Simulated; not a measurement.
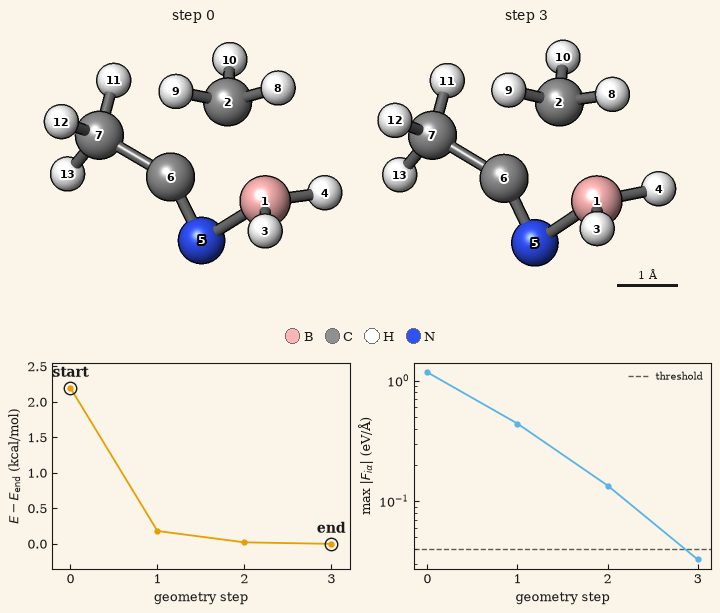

First and last geometry of a constrained relaxation of C$_{3}$H$_{8}$BN, with the history of the run. Style: ball-and-stick. Shown at a tilt.

The reaction that was planned forms B1–N5, C2–C6 and breaks B1–C2 (atoms numbered from 1 in input order).

These are results of RKS PBE0-D4/def2-SVP, not measurements.

Input
```yaml
crystal:
  periodic: [false, false, false]
  atoms:
    - {symbol: B, position_ang: [-0.955500, -0.842200, 0.999500]}
    - {symbol: C, position_ang: [-0.331400, 0.842500, 0.741000]}
    - {symbol: H, position_ang: [-2.120800, -0.777200, 0.836500]}
    - {symbol: H, position_ang: [-0.520900, -1.174900, 2.042900]}
    - {symbol: N, position_ang: [-0.290000, -1.667600, -0.155200]}
    - {symbol: C, position_ang: [0.180500, -0.596300, -0.432800]}
    - {symbol: C, position_ang: [1.059900, 0.018200, -1.429300]}
    - {symbol: H, position_ang: [-0.907500, 1.196300, 1.596300]}
    - {symbol: H, position_ang: [-0.671200, 1.441100, -0.101400]}
    - {symbol: H, position_ang: [0.706100, 1.069800, 0.975600]}
    - {symbol: H, position_ang: [1.895300, 0.536800, -0.961500]}
    - {symbol: H, position_ang: [0.511400, 0.730800, -2.044900]}
    - {symbol: H, position_ang: [1.444200, -0.777300, -2.066900]}
basis:
  gaussian: {orbitals: def2-SVP}
hamiltonian: {xc: pbe0, dispersion: d4}
relax: {f_tol: 0.04, max_steps: 150, escape_saddle: false, constraints: [{distance: [0, 4]}, {distance: [1, 5]}, {distance: [0, 1]}]}
```

Command:
```bash
dft run in.yaml --threads 4 --pin off --events-out ev --progress --plain --max-ram 9574MiB
```

> Read the history and describe the run.

It converged. The energy falls by 2.20 kcal/mol in 3 geometry steps. The largest force component left free by the constraints goes from 1.2 to 0.033 eV/Å. The atom that moves furthest after the best rigid fit is H8 (0.11 Å). Largest moves by element: H 0.11 Å, N 0.04 Å, C 0.03 Å, B 0.03 Å. Some distances before and after: B1–H3 1.178 → 1.214 Å, C6–C7 1.464 → 1.480 Å, N5–C6 1.203 → 1.216 Å, C2–H10 1.088 → 1.099 Å. Bond angles that change, for instance: B1–N5–C6 82.4° → 80.0°.

```
step  E − E(0), kcal/mol  largest force component, eV/Å
   0                0.00                         1.1750
   1               -2.02                         0.4403
   2               -2.18                         0.1346
   3               -2.20                         0.0327
```

The PBE0-D4/def2-SVP run behind this (13 atoms in its input) took 7 s (wall time) on 4 threads of Arm Neoverse V2. The host was shared with other jobs. The program was a development build.
